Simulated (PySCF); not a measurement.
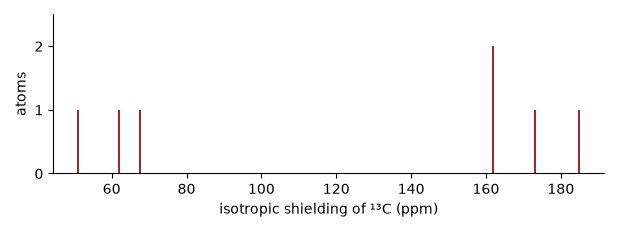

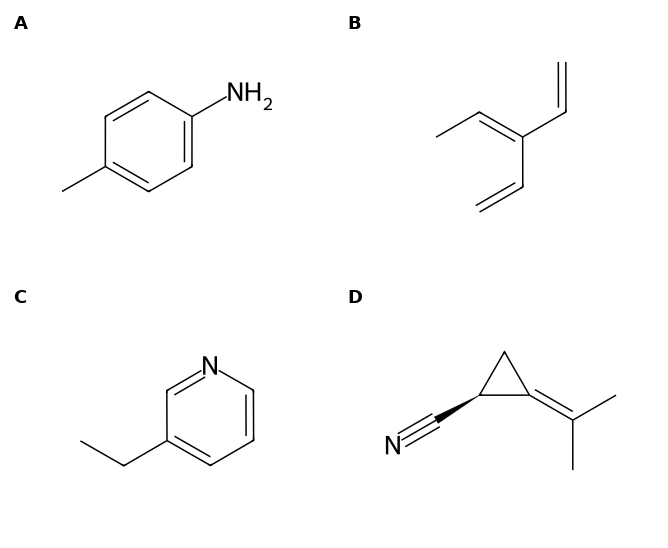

The sticks are computed shieldings of one of the molecules, for one fixed geometry (GFN2-xTB) with near-equal lines merged to their mean. Low shielding means a high chemical shift. Method: GIAO PBE0/pcSseg-1 NMR shielding, non-relativistic, gas phase (PySCF 2.14.0).

Match the spectrum to a structure.

D, `CC(C)=C1C[C@@H]1C#N`. Its 7 C atoms give lines at 51.1, 62.0, 67.6, 161.7 (2 atoms), 173.1, 184.8 ppm.

Timing: 4 timed runs behind this (PBE0/pcSseg-1 NMR shielding; inputs of 17 atoms) took 17 to 23 s of wall time each, on one thread (processor not recorded).
